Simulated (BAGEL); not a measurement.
# BH3O2 (SMILES OBO), step by step

Wanted: a single-point energy (HF/6-31G*), then a single-point energy (NEVPT2(2,2)/6-31G*), then a single-point energy (CASPT2(2,2)/6-31G*) of BH3O2. 

The results are computed with BAGEL 1.2.2.

2 further runs of the same task are left out: 2 set aside as unsound or not needed.

## Step 1: Starting point

BH3O2 has 6 atoms, charge 0, and is taken as a singlet. As SMILES, `OBO`. The B2–O3 distance was set to 2.577 Å, away from the relaxed value. At this shape a bond of the SMILES string is far longer than usual.

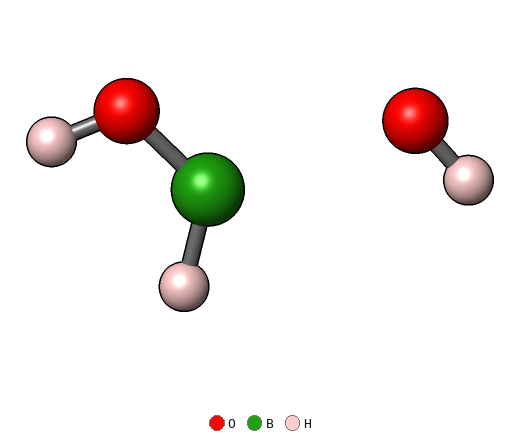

Viewed from a chosen angle; oxygen red, boron green, hydrogen pink.

## Step 2: A single-point energy at HF/6-31G(d) (density fitting with svp-jkfit, spherical functions) (run 1)

input.json reads:

```json
{ "bagel" : [

{
  "title" : "molecule",
  "basis" : "6-31gs.json",
  "df_basis" : "svp-jkfit",
  "angstrom" : false,
  "geometry" : [
    { "atom" : "O", "xyz" : [ -3.12593393, -0.85187531, -2.59387776 ] },
    { "atom" : "B", "xyz" : [ -0.80969662,  0.19238735, -2.25580576 ] },
    { "atom" : "O", "xyz" : [  1.09717499, -0.10166727,  2.21570388 ] },
    { "atom" : "H", "xyz" : [ -3.72781170, -0.67991023, -4.29236360 ] },
    { "atom" : "H", "xyz" : [  0.30202926,  1.20811514, -3.96260639 ] },
    { "atom" : "H", "xyz" : [  2.73103220,  0.66915202,  2.32965437 ] }
  ]
},
{
  "title" : "hf"
},
{
  "title" : "print",
  "file" : "orbitals.molden",
  "orbitals" : true
}

]}
```

The basis set 6-31G* is read from a file made from the Basis Set Exchange's data (not shown).

Run with:

```console
$ BAGEL_NUM_THREADS=1 BAGEL input.json > input.out
```

The program printed:

```text
* using 1 threads per process

  ===============================================================
  ===============================================================

  *** Geometry ***

  { "atom" : "O", "xyz" : [     -3.125934,     -0.851875,     -2.593878 ] },
  { "atom" : "B", "xyz" : [     -0.809697,      0.192387,     -2.255806 ] },
  { "atom" : "O", "xyz" : [      1.097175,     -0.101667,      2.215704 ] },
  { "atom" : "H", "xyz" : [     -3.727812,     -0.679910,     -4.292364 ] },
  { "atom" : "H", "xyz" : [      0.302029,      1.208115,     -3.962606 ] },
  { "atom" : "H", "xyz" : [      2.731032,      0.669152,      2.329654 ] },

  Number of auxiliary basis functions:      283

  Since a DF basis is specified, we compute 2- and 3-index integrals:
    o Being stored without compression. Storage requirement is 0.005 GB

  Number of basis functions:       48
  Number of electrons      :       24

    * METHOD: MOLECULE                             0.06

  *** RHF ***

  === Nuclear Repulsion ===
    52.6497361551

      * DIIS with orbital gradients will be used.

  === RHF iteration (6-31gs.json) ===
      0       -175.59804282          0.04510543           0.01
      1       -175.39673399          0.05726922           0.01
      2       -175.99071280          0.00831250           0.01
      3       -176.00497715          0.00329189           0.01
      4       -176.00783419          0.00096766           0.01
      5       -176.00839755          0.00040581           0.01
      6       -176.00850353          0.00015245           0.01
      7       -176.00851939          0.00004804           0.01
      8       -176.00852034          0.00001857           0.01
      9       -176.00852043          0.00000875           0.01
     10       -176.00852047          0.00000192           0.01
     11       -176.00852047          0.00000083           0.01
     12       -176.00852047          0.00000041           0.01
     13       -176.00852047          0.00000019           0.01
     14       -176.00852047          0.00000004           0.01
     15       -176.00852047          0.00000002           0.01
     16       -176.00852047          0.00000000           0.01
    * SCF iteration converged.

    * Permanent dipole moment:
           (    0.406492,    -0.498748,     2.537967) a.u.

    * METHOD: HF                                   0.21

    * METHOD: PRINT                                0.01

  ===============================================================
```

Run time: 0.4 s. Hardware: 1 thread of Arm Neoverse V1, shared host; peak memory 0.15 GiB.

## Step 3: A single-point energy at NEVPT2(2,2)/6-31G(d) (density fitting with svp-jkfit, spherical functions) (run 2)

input.json reads:

```json
{ "bagel": [

{
  "title": "molecule",
  "basis": "6-31gs.json",
  "df_basis": "svp-jkfit",
  "geometry": [
    { "atom": "O", "xyz": [ -3.12593393, -0.85187531, -2.59387776 ] },
    { "atom": "B", "xyz": [ -0.80969662,  0.19238735, -2.25580576 ] },
    { "atom": "O", "xyz": [  1.09717499, -0.10166727,  2.21570388 ] },
    { "atom": "H", "xyz": [ -3.72781170, -0.67991023, -4.29236360 ] },
    { "atom": "H", "xyz": [  0.30202926,  1.20811514, -3.96260639 ] },
    { "atom": "H", "xyz": [  2.73103220,  0.66915202,  2.32965437 ] }
  ]
},
{
  "title": "hf"
},
{
  "title": "nevpt2",
  "nstate": 1,
  "nact": 2,
  "nclosed": 11,
  "active": [12, 13],
  "maxiter": 200,
  "natocc": true,
  "ncore": 3
},
{
  "title": "print",
  "file": "orbitals.molden",
  "orbitals": true
}

]}
```

The basis set 6-31G* is read from a file made from the Basis Set Exchange's data (not shown).

Run with:

```console
$ BAGEL_NUM_THREADS=1 BAGEL input.json > input.out
```

The program printed:

```text
* using 1 threads per process

  ===============================================================
  ===============================================================

  *** Geometry ***

  { "atom" : "O", "xyz" : [     -3.125934,     -0.851875,     -2.593878 ] },
  { "atom" : "B", "xyz" : [     -0.809697,      0.192387,     -2.255806 ] },
  { "atom" : "O", "xyz" : [      1.097175,     -0.101667,      2.215704 ] },
  { "atom" : "H", "xyz" : [     -3.727812,     -0.679910,     -4.292364 ] },
  { "atom" : "H", "xyz" : [      0.302029,      1.208115,     -3.962606 ] },
  { "atom" : "H", "xyz" : [      2.731032,      0.669152,      2.329654 ] },

  Number of auxiliary basis functions:      283

  Since a DF basis is specified, we compute 2- and 3-index integrals:
    o Being stored without compression. Storage requirement is 0.005 GB

  Number of basis functions:       48
  Number of electrons      :       24

    * METHOD: MOLECULE                             0.06

  *** RHF ***

  === Nuclear Repulsion ===
    52.6497361551

      * DIIS with orbital gradients will be used.

  === RHF iteration (6-31gs.json) ===
      0       -175.59804282          0.04510543           0.01
      1       -175.39673399          0.05726922           0.01
      2       -175.99071280          0.00831250           0.01
      3       -176.00497715          0.00329189           0.01
      4       -176.00783419          0.00096766           0.01
      5       -176.00839755          0.00040581           0.01
      6       -176.00850353          0.00015245           0.01
      7       -176.00851939          0.00004804           0.01
      8       -176.00852034          0.00001857           0.01
      9       -176.00852043          0.00000875           0.01
     10       -176.00852047          0.00000192           0.01
     11       -176.00852047          0.00000083           0.01
     12       -176.00852047          0.00000041           0.01
     13       -176.00852047          0.00000019           0.01
     14       -176.00852047          0.00000004           0.01
     15       -176.00852047          0.00000002           0.01
     16       -176.00852047          0.00000000           0.01
    * SCF iteration converged.

    * Permanent dipole moment:
           (    0.406492,    -0.498748,     2.537967) a.u.

    * METHOD: HF                                   0.20

    * freezing 3 orbitals
  ---------------------------
      CASSCF calculation
  ---------------------------

    ==== Active orbitals : =====
         Orbital 12
         Orbital 13
    ============================

    * nstate   :      1
    * nclosed  :     11
    * nact     :      2
    * nvirt    :     35
  === CASSCF iteration (6-31gs.json) ===

    * Using the second-order algorithm

      0  0      -176.04891528     1.65e-02      0.01

      1  0      -176.07784309     3.24e-03      0.05

      2  0      -176.07949413     1.73e-03      0.05

      3  0      -176.07976077     7.72e-04      0.06

      4  0      -176.07980833     3.21e-04      0.05

      5  0      -176.07981642     1.31e-04      0.06

      6  0      -176.07981777     5.33e-05      0.05

      7  0      -176.07981799     2.16e-05      0.08

      8  0      -176.07981802     8.76e-06      0.07

      9  0      -176.07981803     3.55e-06      0.06

     10  0      -176.07981803     1.44e-06      0.05

     11  0      -176.07981803     5.83e-07      0.05

     12  0      -176.07981803     2.36e-07      0.05

     13  0      -176.07981803     9.56e-08      0.05

     14  0      -176.07981803     3.87e-08      0.04

     15  0      -176.07981803     1.57e-08      0.05

     16  0      -176.07981803     6.36e-09      0.04

    * Second-order optimization converged. *

     guess   0:   closed 1.                   open ..

  === FCI iteration ===

      0  0      -175.98966239     1.05e-01      0.00
      1  0      -176.06482568     3.64e-02      0.00
      2  0 *    -176.07981803     8.09e-16      0.00

     * ci vector, state   0, <S^2> = 0.0000
       2.     0.9134901748
       .2    -0.4068607876

  === DF-NEVPT2 calculation ===

    * 3-index integral transformation done
    * assembly done

      NEVPT2 correlation energy:   -0.3902121555      0.04

          (+0)     -0.3082481058
          (+0)'    -0.0226232047
          (+1)     -0.0133057975
          (+1)'    -0.0000000000
          (+2)     -0.0004404703
          (-1)     -0.0439318067
          (-1)'     0.0000000000
          (-2)     -0.0016627705

      NEVPT2 total energy:       -176.4700301868

    * METHOD: NEVPT2                               0.96

    * METHOD: PRINT                                0.01

  ===============================================================
```

Wall time 1.4 s (1 thread of Arm Neoverse V1, shared host); peak memory 0.15 GiB.

## Step 4: The energy at CASPT2(2,2)/6-31G(d) (density fitting with svp-jkfit, spherical functions) (run 3)

caspt2.json reads:

```json
{ "bagel" : [

{
  "title" : "molecule",
  "basis" : "6-31gs.json",
  "df_basis" : "svp-jkfit",
  "geometry" : [
    { "atom" : "O", "xyz" : [ -3.12593393, -0.85187531, -2.59387776 ] },
    { "atom" : "B", "xyz" : [ -0.80969662,  0.19238735, -2.25580576 ] },
    { "atom" : "O", "xyz" : [  1.09717499, -0.10166727,  2.21570388 ] },
    { "atom" : "H", "xyz" : [ -3.72781170, -0.67991023, -4.29236360 ] },
    { "atom" : "H", "xyz" : [  0.30202926,  1.20811514, -3.96260639 ] },
    { "atom" : "H", "xyz" : [  2.73103220,  0.66915202,  2.32965437 ] }
  ]
},
{
  "title" : "hf"
},
{
  "title" : "casscf",
  "nstate" : 1,
  "nact" : 2,
  "nclosed" : 11,
  "active" : [12, 13],
  "maxiter" : 200,
  "natocc" : true
},
{
  "title" : "print",
  "file" : "orbitals.molden",
  "orbitals" : true
},
{
  "title" : "smith",
  "method" : "caspt2",
  "ms" : true,
  "xms" : true,
  "sssr" : true,
  "shift" : 0.2,
  "shift_imag" : true,
  "ncore" : 3
}

]}
```

The basis set 6-31G* is read from a file made from the Basis Set Exchange's data (not shown).

Run with:

```console
$ BAGEL_NUM_THREADS=1 BAGEL caspt2.json > caspt2.out
```

The program printed:

```text
* using 1 threads per process

  ===============================================================
  ===============================================================

  *** Geometry ***

  { "atom" : "O", "xyz" : [     -3.125934,     -0.851875,     -2.593878 ] },
  { "atom" : "B", "xyz" : [     -0.809697,      0.192387,     -2.255806 ] },
  { "atom" : "O", "xyz" : [      1.097175,     -0.101667,      2.215704 ] },
  { "atom" : "H", "xyz" : [     -3.727812,     -0.679910,     -4.292364 ] },
  { "atom" : "H", "xyz" : [      0.302029,      1.208115,     -3.962606 ] },
  { "atom" : "H", "xyz" : [      2.731032,      0.669152,      2.329654 ] },

  Number of auxiliary basis functions:      283

  Since a DF basis is specified, we compute 2- and 3-index integrals:
    o Being stored without compression. Storage requirement is 0.005 GB

  Number of basis functions:       48
  Number of electrons      :       24

    * METHOD: MOLECULE                             0.06

  *** RHF ***

  === Nuclear Repulsion ===
    52.6497361551

      * DIIS with orbital gradients will be used.

  === RHF iteration (6-31gs.json) ===
      0       -175.59804282          0.04510543           0.01
      1       -175.39673399          0.05726922           0.01
      2       -175.99071280          0.00831250           0.01
      3       -176.00497715          0.00329189           0.01
      4       -176.00783419          0.00096766           0.01
      5       -176.00839755          0.00040581           0.01
      6       -176.00850353          0.00015245           0.01
      7       -176.00851939          0.00004804           0.01
      8       -176.00852034          0.00001857           0.01
      9       -176.00852043          0.00000875           0.01
     10       -176.00852047          0.00000192           0.01
     11       -176.00852047          0.00000083           0.01
     12       -176.00852047          0.00000041           0.01
     13       -176.00852047          0.00000019           0.01
     14       -176.00852047          0.00000004           0.01
     15       -176.00852047          0.00000002           0.01
     16       -176.00852047          0.00000000           0.01
    * SCF iteration converged.

    * Permanent dipole moment:
           (    0.406492,    -0.498748,     2.537967) a.u.

    * METHOD: HF                                   0.20

  ---------------------------
      CASSCF calculation
  ---------------------------

    ==== Active orbitals : =====
         Orbital 12
         Orbital 13
    ============================

    * nstate   :      1
    * nclosed  :     11
    * nact     :      2
    * nvirt    :     35
  === CASSCF iteration (6-31gs.json) ===

    * Using the second-order algorithm

      0  0      -176.04891528     1.65e-02      0.01

      1  0      -176.07784309     3.24e-03      0.05

      2  0      -176.07949413     1.73e-03      0.05

      3  0      -176.07976077     7.72e-04      0.06

      4  0      -176.07980833     3.21e-04      0.05

      5  0      -176.07981642     1.31e-04      0.09

      6  0      -176.07981777     5.33e-05      0.05

      7  0      -176.07981799     2.16e-05      0.06

      8  0      -176.07981802     8.76e-06      0.06

      9  0      -176.07981803     3.55e-06      0.06

     10  0      -176.07981803     1.44e-06      0.05

     11  0      -176.07981803     5.83e-07      0.05

     12  0      -176.07981803     2.36e-07      0.05

     13  0      -176.07981803     9.56e-08      0.05

     14  0      -176.07981803     3.87e-08      0.04

     15  0      -176.07981803     1.57e-08      0.04

     16  0      -176.07981803     6.36e-09      0.04

    * Second-order optimization converged. *

     guess   0:   closed 1.                   open ..

  === FCI iteration ===

      0  0      -175.98966239     1.05e-01      0.00
      1  0      -176.06482568     3.64e-02      0.00
      2  0 *    -176.07981803     8.09e-16      0.00

     * ci vector, state   0, <S^2> = 0.0000
       2.     0.9134901748
       .2    -0.4068607876

    * METHOD: CASSCF                               0.88

    * METHOD: PRINT                                0.01

  === SMITH program ===

    * freezing 3 orbitals

    * Approximate memory requirement for SMITH calulation per MPI process:
      o Storage requirement for T-amplitude, lambda, and residual is 0.00 GB
      o Storage requirement for MO integrals is 0.00 GB
    * Calculating and saving rdm4f

    * Zeroth order energy : state  0       -0.5044126892

    * CASPT2 iteration is performed using orthogonal basis

      -------------------------------------------  CASPT2 iteration  ---------------------------------------------------
       #      aibj      arbs      arbi      airj      risj      airs      arst      rist         Etot      error   time
      ------------------------------------------------------------------------------------------------------------------

       0  -0.30738  -0.00203  -0.04616  -0.01438  -0.00063  -0.02277  -0.00000  -0.00000   -0.3933596  0.0013593   0.02
       1  -0.30742  -0.00203  -0.04625  -0.01443  -0.00065  -0.02292  -0.00000  -0.00000   -0.3937092  0.0001202   0.02
       2  -0.30742  -0.00203  -0.04625  -0.01443  -0.00065  -0.02292  -0.00000  -0.00000   -0.3937128  0.0000152   0.02
       3  -0.30742  -0.00203  -0.04625  -0.01443  -0.00065  -0.02292  -0.00000  -0.00000   -0.3937129  0.0000024   0.02
       4  -0.30742  -0.00203  -0.04625  -0.01443  -0.00065  -0.02292  -0.00000  -0.00000   -0.3937129  0.0000003   0.02

      ------------------------------------------------------------------------------------------------------------------

    * CASPT2 energy : state  0     -176.4751747305
        w/o shift correction       -176.4735309287
        reference weight              0.8957337394

    * METHOD: SMITH                                0.14

  ===============================================================
```

It took 1.4 s on 1 thread of Arm Neoverse V1, shared host; peak memory 0.15 GiB.

## Step 5: Outcome

| quantity | value |
| --- | --- |
| run 1, HF/6-31G*: total energy | -176.00852 Eh |
| run 1, HF/6-31G*: dipole moment | 6.65 D |
| run 1, HF/6-31G*: HOMO energy | -9.30 eV |
| run 1, HF/6-31G*: LUMO energy | 1.52 eV |
| run 1, HF/6-31G*: HOMO–LUMO gap | 10.82 eV |
| run 2, NEVPT2(2,2)/6-31G*: total energy | -176.47003 Eh |
| run 3, CASPT2(2,2)/6-31G*: total energy | -176.47517 Eh |
